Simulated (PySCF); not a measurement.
# CH7GaSi: NMR shifts at several levels of theory, part 2 of 2

PySCF 2.14.0. Atoms count from 0. Earlier steps stand in the parts before.

## Step 9: Shielding tensors: wB97X-D/pcSseg-2

Job settings and geometry (Å):

```
{"job": {"kind": "nmr", "xc": "wB97X-D", "basis": "pcSseg-2", "pop": false}, "charge": 0, "multiplicity": 1}
Si    -1.351609     0.421560    -0.285335
C      0.089694    -0.777507    -0.173990
Ga     1.742627     0.045827     0.506570
H     -2.583170    -0.233484    -0.828495
H     -1.679337     0.975197     1.066573
H     -1.013654     1.575201    -1.178498
H      0.271005    -1.190233    -1.180305
H     -0.211011    -1.600397     0.496163
H      1.987736     0.130808     2.057901
H      2.797998     0.631123    -0.501886
```

Method: GIAO wB97X-D/pcSseg-2 NMR shielding, non-relativistic, gas phase.

The program printed:

```text
coarse grid: 36312 points
cycle   1  E = -2256.6958877033  dE = -7.283e-01  |g| = 1.052e+00  |ddm| = 2.106e+00
cycle   2  E = -2256.6693012928  dE =  2.659e-02  |g| = 1.247e+00  |ddm| = 5.797e-01
cycle   3  E = -2256.7668796121  dE = -9.758e-02  |g| = 9.247e-02  |ddm| = 3.158e-01
cycle   4  E = -2256.7674375768  dE = -5.580e-04  |g| = 2.668e-02  |ddm| = 4.763e-02
cycle   5  E = -2256.7676097948  dE = -1.722e-04  |g| = 5.017e-03  |ddm| = 1.879e-02
cycle   6  E = -2256.7676209273  dE = -1.113e-05  |g| = 1.666e-03  |ddm| = 8.672e-03
cycle   7  E = -2256.7676215225  dE = -5.953e-07  |g| = 2.559e-04  |ddm| = 1.608e-03
final grid: 74032 points
cycle   8  E = -2256.7677307734  dE = -1.277e-06  |g| = 6.315e-04  |ddm| = 2.667e-03
cycle   9  E = -2256.7677307870  dE = -1.361e-08  |g| = 6.512e-04  |ddm| = 4.892e-04
cycle  10  E = -2256.7677308117  dE = -2.469e-08  |g| = 1.164e-04  |ddm| = 1.743e-04
cycle  11  E = -2256.7677308128  dE = -1.185e-09  |g| = 2.482e-05  |ddm| = 6.116e-05
cycle  12  E = -2256.7677308130  dE = -1.328e-10  |g| = 7.243e-06  |ddm| = 2.658e-05
converged SCF energy = -2256.7677308130

GIAO shielding tensors (ppm)
atom      isotropic    diamagn.    paramagn.     s11        s22        s33       span
  0 Si     419.799     876.839    -457.040    395.479    400.158    463.761     68.282
  1 C      183.470     244.225     -60.755    158.017    184.632    207.760     49.743
  2 Ga    1082.998    2638.499   -1555.501    821.235   1030.681   1397.076    575.841
  3 H       27.204      27.927      -0.723     24.238     24.860     32.515      8.277
  4 H       27.325      28.690      -1.365     23.989     25.796     32.190      8.200
  5 H       27.368      28.691      -1.322     24.007     25.843     32.255      8.249
  6 H       30.705      29.674       1.031     26.333     28.297     37.485     11.152
  7 H       30.806      29.671       1.135     26.525     28.241     37.651     11.126
  8 H       25.100      28.219      -3.119     19.909     21.436     33.954     14.045
  9 H       25.079      28.191      -3.112     19.882     21.381     33.975     14.092
```

Wall time 33 s (1 thread of Arm Neoverse V1, shared host); peak memory 1.1 GiB.

In short: δ C1 0.9, Si0 -79.1, Ga2 629, H8 6.27, H3 4.06 ppm (means over like atoms).

## Step 10: Shielding tensors: LC-wPBE/pcSseg-2

Same as in step 9 but for these lines:

```diff
@@ -1,2 +1,2 @@
-{"job": {"kind": "nmr", "xc": "wB97X-D", "basis": "pcSseg-2", "pop": false}, "charge": 0, "multiplicity": 1}
+{"job": {"kind": "nmr", "xc": "LC-wPBE", "basis": "pcSseg-2", "pop": false}, "charge": 0, "multiplicity": 1}
 Si    -1.351609     0.421560    -0.285335
```

Level: GIAO LC-wPBE/pcSseg-2 NMR shielding, non-relativistic, gas phase.

The program printed:

```text
coarse grid: 36312 points
cycle   1  E = -2256.2779913704  dE = -7.364e-01  |g| = 1.164e+00  |ddm| = 2.105e+00
cycle   2  E = -2256.2527073709  dE =  2.528e-02  |g| = 1.374e+00  |ddm| = 6.007e-01
cycle   3  E = -2256.3595610269  dE = -1.069e-01  |g| = 9.740e-02  |ddm| = 3.210e-01
cycle   4  E = -2256.3604557947  dE = -8.948e-04  |g| = 2.247e-02  |ddm| = 5.736e-02
cycle   5  E = -2256.3605858566  dE = -1.301e-04  |g| = 6.638e-03  |ddm| = 2.049e-02
cycle   6  E = -2256.3606051243  dE = -1.927e-05  |g| = 1.652e-03  |ddm| = 1.058e-02
cycle   7  E = -2256.3606058068  dE = -6.825e-07  |g| = 3.550e-04  |ddm| = 1.519e-03
final grid: 74032 points
cycle   8  E = -2256.3605947777  dE = -1.282e-07  |g| = 4.142e-04  |ddm| = 9.647e-04
cycle   9  E = -2256.3605947929  dE = -1.519e-08  |g| = 4.703e-04  |ddm| = 4.167e-04
cycle  10  E = -2256.3605948175  dE = -2.461e-08  |g| = 7.244e-05  |ddm| = 1.547e-04
cycle  11  E = -2256.3605948188  dE = -1.311e-09  |g| = 2.805e-05  |ddm| = 5.820e-05
cycle  12  E = -2256.3605948194  dE = -6.107e-10  |g| = 4.748e-06  |ddm| = 6.871e-05
converged SCF energy = -2256.3605948194

GIAO shielding tensors (ppm)
atom      isotropic    diamagn.    paramagn.     s11        s22        s33       span
  0 Si     423.699     876.314    -452.615    398.526    405.470    467.102     68.576
  1 C      191.109     242.075     -50.965    169.176    190.560    213.592     44.415
  2 Ga    1099.700    2638.199   -1538.498    853.279   1046.180   1399.642    546.363
  3 H       27.256      27.884      -0.628     24.212     24.890     32.666      8.454
  4 H       27.363      28.532      -1.169     23.953     25.804     32.333      8.380
  5 H       27.407      28.534      -1.127     23.974     25.851     32.397      8.422
  6 H       30.803      29.404       1.399     26.167     28.144     38.097     11.930
  7 H       30.900      29.393       1.507     26.363     28.083     38.253     11.890
  8 H       25.284      28.215      -2.931     20.073     21.486     34.294     14.222
  9 H       25.265      28.189      -2.923     20.047     21.433     34.316     14.269
```

Run time: 42 s. Hardware: 1 thread of Arm Neoverse V1, shared host; peak memory 1.1 GiB.

Key values: δ C1 -2.8, Si0 -77.0, Ga2 611, H8 6.04, H3 3.97 ppm (means over like atoms).

## Step 11: Nuclear shieldings: PBE0/6-31G

Same as in step 10 but for these lines:

```diff
@@ -1,2 +1,2 @@
-{"job": {"kind": "nmr", "xc": "LC-wPBE", "basis": "pcSseg-2", "pop": false}, "charge": 0, "multiplicity": 1}
+{"job": {"kind": "nmr", "xc": "PBE0", "basis": "6-31G", "pop": true}, "charge": 0, "multiplicity": 1}
 Si    -1.351609     0.421560    -0.285335
```

With the program's defaults for keys left out, this is: GIAO PBE0/6-31G NMR shielding, non-relativistic, gas phase.

The program printed:

```text
coarse grid: 36312 points
cycle   1  E = -2255.7690695417  dE = -6.115e-01  |g| = 3.420e-01  |ddm| = 2.672e+00
cycle   2  E = -2255.7486282232  dE =  2.044e-02  |g| = 4.266e-01  |ddm| = 7.248e-01
cycle   3  E = -2255.8008231236  dE = -5.219e-02  |g| = 2.851e-02  |ddm| = 4.616e-01
cycle   4  E = -2255.8011212397  dE = -2.981e-04  |g| = 4.770e-03  |ddm| = 5.420e-02
cycle   5  E = -2255.8011305738  dE = -9.334e-06  |g| = 1.580e-03  |ddm| = 1.009e-02
final grid: 74032 points
cycle   6  E = -2255.8011510756  dE = -2.498e-07  |g| = 1.430e-03  |ddm| = 3.068e-03
cycle   7  E = -2255.8011511395  dE = -6.389e-08  |g| = 1.418e-03  |ddm| = 2.176e-03
cycle   8  E = -2255.8011513841  dE = -2.446e-07  |g| = 1.069e-04  |ddm| = 9.445e-04
cycle   9  E = -2255.8011513876  dE = -3.497e-09  |g| = 1.835e-05  |ddm| = 1.444e-04
cycle  10  E = -2255.8011513877  dE = -9.686e-11  |g| = 2.699e-06  |ddm| = 1.902e-05
converged SCF energy = -2255.8011513877

GIAO shielding tensors (ppm)
atom      isotropic    diamagn.    paramagn.     s11        s22        s33       span
  0 Si     502.893     880.757    -377.864    482.352    486.656    539.670     57.318
  1 C      200.662     249.438     -48.776    177.935    203.019    221.032     43.097
  2 Ga    1509.422    2632.341   -1122.919   1301.452   1485.278   1741.534    440.082
  3 H       28.788      29.011      -0.223     25.410     26.242     34.712      9.303
  4 H       28.993      29.310      -0.317     25.091     27.234     34.654      9.564
  5 H       29.046      29.322      -0.276     25.127     27.299     34.712      9.585
  6 H       32.292      29.988       2.304     26.595     29.540     40.741     14.146
  7 H       32.403      29.977       2.426     26.727     29.547     40.936     14.209
  8 H       25.462      28.735      -3.273     19.388     22.668     34.329     14.941
  9 H       25.449      28.715      -3.266     19.368     22.619     34.360     14.992
```

Run time: 4.8 s. Hardware: 1 thread of Arm Neoverse V1, shared host; peak memory 0.37 GiB.

This run: δ C1 -1.1, Si0 -58.1, Ga2 533, H8 7.16, H3 3.67 ppm (means over like atoms).

## Step 12: Run by run: NMR shifts

Shifts (ppm), means over like atoms, with basis size and wall time:

```
               run    C1    H8    H3    H6    Si0  Ga2  functions   time
     PBE0/pcSseg-2   1.0  6.27  4.09  0.66  -79.8  606        240   27 s
 mPW1PW91/pcSseg-2   1.1  6.25  4.06  0.65  -78.7  603        240   24 s
     WP04/pcSseg-2   1.5  5.43  3.51  0.42  -69.2  525        240   25 s
    B97-2/pcSseg-2   1.0  6.18  4.02  0.62  -77.1  590        240   23 s
BHandHLYP/pcSseg-2   0.0  5.96  3.93  0.44  -75.7  568        240   23 s
CAM-B3LYP/pcSseg-2   2.1  6.29  4.02  0.61  -82.1  643        240   33 s
  wB97X-D/pcSseg-2   0.9  6.27  4.06  0.60  -79.1  629        240   33 s
  LC-wPBE/pcSseg-2  -2.8  6.04  3.97  0.47  -77.0  611        240   42 s
        PBE0/6-31G  -1.1  7.16  3.67  0.26  -58.1  533         63  4.8 s
```

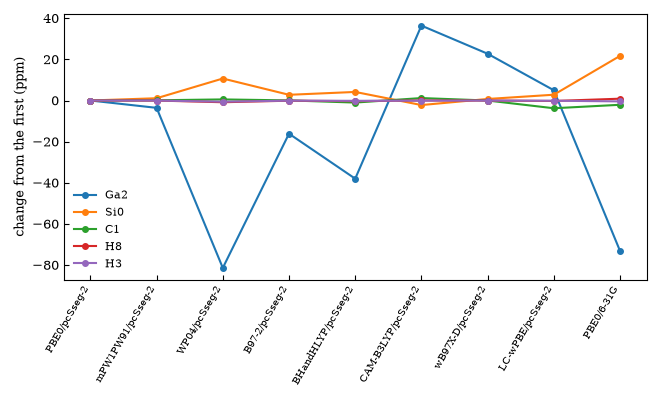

How five of the tabulated atoms move from run to run.

## Step 13: What came out

The summary covers parts 1 to 2.

| quantity | value |
| --- | --- |
| rotational constants (main isotopes) | 18.13, 2.03, 1.94 GHz |
| 13C shifts against TMS (PBE0/pcSseg-2) | 1.0 ppm |
| 1H shifts against TMS (PBE0/pcSseg-2, means over atoms taken as alike) | 6.27, 4.09, 0.66 ppm |
| 29Si shifts against TMS (PBE0/pcSseg-2) | -79.8 ppm |
| 71Ga shifts against GaH4- (PBE0/pcSseg-2) | 606 ppm |
| range of the shift of Ga2 | 525 to 643 ppm |

What this shows: Single values in the summary come from the first run of each kind that ended normally (PBE0/pcSseg-2), which need not be the best level. The optimisation took 19 steps and gained 0.154 eV; among the close pairs (by a distance rule), Si0–H3 changed most, from 1.451 to 1.497 Å. No frequency check was run at this level, so the end point may be a saddle. At PBE0/pcSseg-2: The largest span, 525 ppm, is at Ga2, where the paramagnetic term is -1527 ppm. In ppm, Ga2 moves most: its shift spreads over 118 ppm, from 525 (WP04/pcSseg-2) to 643 (CAM-B3LYP/pcSseg-2). Part of that comes from the computed reference. Spin-orbit coupling is left out, which matters for shieldings and couplings at and beside the heavy atoms.
